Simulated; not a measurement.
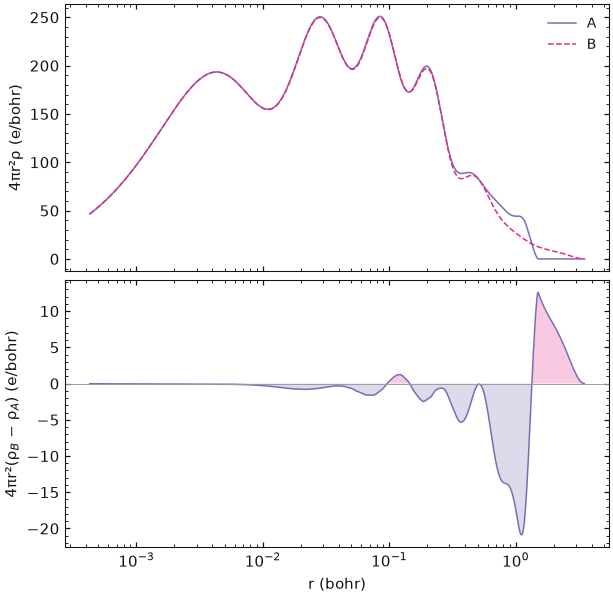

The neutral tennessine atom in [Rn] 5f14 6d10 7s2 7p5 (high spin) was computed in two surroundings: the hard spherical wall at 1.5 bohr; the hard spherical wall at 3.5 bohr. All numbers are computed, not measured: scalar-relativistic Kohn-Sham, PBEsol, spin-polarised, spherical densities, point nucleus (the in-house radial solver).

The plot shows both radial densities and the radial density of run B less that of run A; on the logarithmic r axis, areas aren't charges.

### Which run is A and which is B? Where does the charge move?

A is the hard spherical wall at 1.5 bohr; B is the hard spherical wall at 3.5 bohr. B holds 11 electrons more than A where the difference is positive (most at r = 1.5 bohr) and 11 electrons fewer where it is negative (most at r = 1.1 bohr), with no net change. The tighter surroundings push the outer density inwards. The energy of B less that of A is −3326 eV.

Of two timed runs behind this, the shorter needed 0.49 s of wall time and the longer 0.52 s, on one thread (processor not recorded).
